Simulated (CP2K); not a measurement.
# GFN2-xTB run of C2H6Si (SMILES C[Si]C)

Aim: the energy change on altering one bond length of C2H6Si at GFN2-xTB, from 2 runs. 

The results are computed with CP2K 2026.2.

1 further run of the same task is left out (set aside as unsound or not needed). Runs told in other sessions of the task aren't counted.

## 1. The molecule

C2H6Si: 9 atoms, total charge 0, spin state singlet. SMILES: `C[Si]C`. The shape is that of a PBE0-D4/def2-TZVP optimisation.

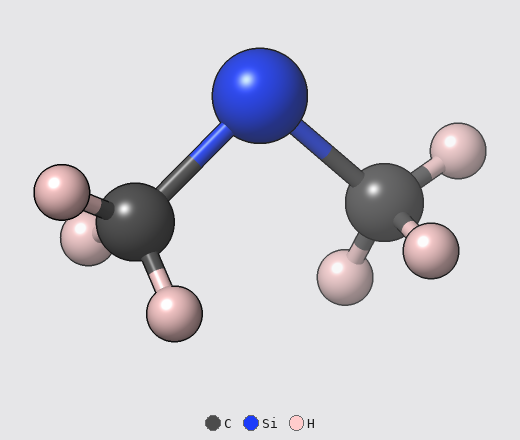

The structure, seen from a chosen angle (carbon dark grey, silicon blue, hydrogen pink).

## 2. The energy at GFN2-xTB

The input, molecule.xyz:

```xyz
9

C     -0.527400     1.047300    -0.805300
Si     0.896800    -0.199700    -0.912800
C      0.601900    -1.069400     0.746000
H     -1.430700     0.480400    -1.082200
H     -0.439700     1.875000    -1.511000
H     -0.703500     1.436700     0.202600
H     -0.455600    -1.193000     1.001000
H      1.117900    -2.026600     0.837300
H      1.028800    -0.397000     1.507100
```

The input, mol.inp:

```
&GLOBAL
    PROJECT_NAME mol
    RUN_TYPE ENERGY
    PRINT_LEVEL MEDIUM
&END GLOBAL
&FORCE_EVAL
    METHOD Quickstep
    &DFT
        &QS
            METHOD XTB
            EPS_DEFAULT 1.0E-10
            &XTB
                GFN_TYPE TBLITE
                &TBLITE
                    METHOD GFN2
                &END TBLITE
                CHECK_ATOMIC_CHARGES F
            &END XTB
        &END QS
        &POISSON
            PERIODIC NONE
            POISSON_SOLVER ANALYTIC
        &END POISSON
        &SCF
            SCF_GUESS ATOMIC
            EPS_SCF 1.0E-07
            MAX_SCF 150
            ADDED_MOS 2
            &DIAGONALIZATION
                ALGORITHM STANDARD
            &END DIAGONALIZATION
            &MIXING
                METHOD DIRECT_P_MIXING
                ALPHA 0.4
            &END MIXING
            &SMEAR ON
                METHOD FERMI_DIRAC
                ELECTRONIC_TEMPERATURE [K] 300
            &END SMEAR
        &END SCF
        &PRINT
            &MOMENTS
                PERIODIC F
                REFERENCE COM
                MAX_MOMENT 1
            &END MOMENTS
            &MO ON
                ENERGIES T
                OCCUPATION_NUMBERS T
                NDIGITS 6
                &EACH
                    QS_SCF 0
                &END EACH
                ADD_LAST NUMERIC
            &END MO
            &HIRSHFELD OFF
            &END HIRSHFELD
        &END PRINT
    &END DFT
    &SUBSYS
        &CELL
            ABC 18.5 19.9 19
            PERIODIC NONE
        &END CELL
        &TOPOLOGY
            COORD_FILE_NAME molecule.xyz
            COORD_FILE_FORMAT XYZ
            &CENTER_COORDINATES
            &END CENTER_COORDINATES
        &END TOPOLOGY
    &END SUBSYS
&END FORCE_EVAL
```

Run with:

```console
$ OMP_NUM_THREADS=1 cp2k.psmp -i mol.inp > mol.out 2>&1
```

What it wrote (excerpt; [...] marks lines left out):

```text
CP2K| version string:                                       CP2K version 2026.2
[...]
 GLOBAL| Method name                                                        CP2K
[...]
 GLOBAL| Run type                                                         ENERGY
[...]
                             - Atoms:                                          9
[...]
                             - Spherical basis functions:                     23
[...]
 Number of electrons:                                                         18
[...]
  *** SCF run converged in    15 steps ***
[...]
  Fermi energy:                                                -0.25922997689162
[...]
 TB_DIPOLE| Moment [Debye]          1.21084318      -0.26583549      -1.24281348
 TB_DIPOLE| Derivative [a.u.]       0.00000000       0.00000000       0.00000000
[...]
 ENERGY| Total FORCE_EVAL ( QS ) energy [hartree]             -8.992768444380808
[...]
```

Wall time 0.28 s (1 thread of Arm Neoverse V1, shared host).

## 3. The distorted shape at the same level

The input, molecule.xyz:

```xyz
9

C     -0.655451     0.845610    -1.033597
Si     0.768749    -0.401390    -1.141097
C      0.473849    -1.271090     0.517703
H     -1.558751     0.278710    -1.310497
H     -0.567751     1.673310    -1.739297
H     -0.831551     1.235010    -0.025697
H     -0.583651    -1.394690     0.772703
H      0.989849    -2.228290     0.609003
H      1.028800    -0.397000     1.507100
```

The input, molecule.inp:

```
&GLOBAL
  PROJECT_NAME molecule
  RUN_TYPE ENERGY
  PRINT_LEVEL MEDIUM
&END GLOBAL

&FORCE_EVAL
  METHOD QS
  &DFT
    CHARGE 0
    MULTIPLICITY 1
    &QS
      METHOD XTB
      EPS_DEFAULT 1.0E-10
      &XTB
        GFN_TYPE TBLITE
        &TBLITE
          METHOD GFN2
        &END TBLITE
        CHECK_ATOMIC_CHARGES F
      &END XTB
    &END QS
    &POISSON
      PERIODIC NONE
      POISSON_SOLVER ANALYTIC
    &END POISSON
    &SCF
      SCF_GUESS ATOMIC
      EPS_SCF 1.0E-07
      MAX_SCF 150
      ADDED_MOS 2
      &DIAGONALIZATION
        ALGORITHM STANDARD
      &END DIAGONALIZATION
      &MIXING
        METHOD DIRECT_P_MIXING
        ALPHA 0.4
      &END MIXING
      &SMEAR ON
        METHOD FERMI_DIRAC
        ELECTRONIC_TEMPERATURE [K] 300
      &END SMEAR
    &END SCF
    &PRINT
      &MOMENTS
        PERIODIC F
        REFERENCE COM
        MAX_MOMENT 1
      &END MOMENTS
      &MO ON
        ENERGIES T
        OCCUPATION_NUMBERS T
        NDIGITS 6
        &EACH
          QS_SCF 0
        &END EACH
        ADD_LAST NUMERIC
      &END MO
      &HIRSHFELD OFF
      &END HIRSHFELD
    &END PRINT
  &END DFT
  &SUBSYS
    &CELL
      ABC [angstrom] 18.6 19.9 19.2
      PERIODIC NONE
    &END CELL
    &TOPOLOGY
      COORD_FILE_NAME molecule.xyz
      COORD_FILE_FORMAT XYZ
      &CENTER_COORDINATES
      &END CENTER_COORDINATES
    &END TOPOLOGY
  &END SUBSYS
&END FORCE_EVAL
```

Run with:

```console
$ OMP_NUM_THREADS=1 cp2k.psmp -i molecule.inp -o molecule.out
```

What it wrote (excerpt; [...] marks lines left out):

```text
CP2K| version string:                                       CP2K version 2026.2
[...]
 GLOBAL| Method name                                                        CP2K
[...]
 GLOBAL| Run type                                                         ENERGY
[...]
                             - Atoms:                                          9
[...]
                             - Spherical basis functions:                     23
[...]
 Number of electrons:                                                         18
[...]
  *** SCF run converged in    16 steps ***
[...]
  Fermi energy:                                                -0.26421196379858
[...]
 TB_DIPOLE| Moment [Debye]          1.02456765      -0.48551869      -1.54141566
 TB_DIPOLE| Derivative [a.u.]       0.00000000       0.00000000       0.00000000
[...]
 ENERGY| Total FORCE_EVAL ( QS ) energy [hartree]             -8.959446779043100
[...]
```

Run time: 0.28 s. Hardware: 1 thread of Arm Neoverse V1, shared host.

## 4. Summary of results

At GFN2-xTB:

| quantity | value |
| --- | --- |
| first shape: total energy | -8.99277 Eh |
| first shape: dipole moment (from atomic charges alone) | 1.76 D |
| first shape: HOMO energy | -8.58 eV |
| first shape: LUMO energy | -6.16 eV |
| first shape: HOMO–LUMO gap | 2.42 eV |
| first shape: dispersion energy | -10.81 kJ/mol |
| distorted shape: total energy | -8.95945 Eh |
| distorted shape: dipole moment (from atomic charges alone) | 1.91 D |
| distorted shape: HOMO energy | -8.69 eV |
| distorted shape: LUMO energy | -6.29 eV |
| distorted shape: HOMO–LUMO gap | 2.39 eV |
| distorted shape: dispersion energy | -12.07 kJ/mol |
| energy change with the C3–H9 bond stretched from 1.102 to 1.432 Å | 0.907 eV |

In words: With the C3–H9 bond stretched from 1.102 to 1.432 Å the energy rises by 0.91 eV (87.5 kJ/mol). The first shape isn't relaxed at this level, so the change isn't measured from a minimum. The dipole (first shape) comes from point charges on the atoms alone, without atomic dipoles, so it is partial. The dipole (distorted shape) comes from point charges on the atoms alone, without atomic dipoles, so it is partial.
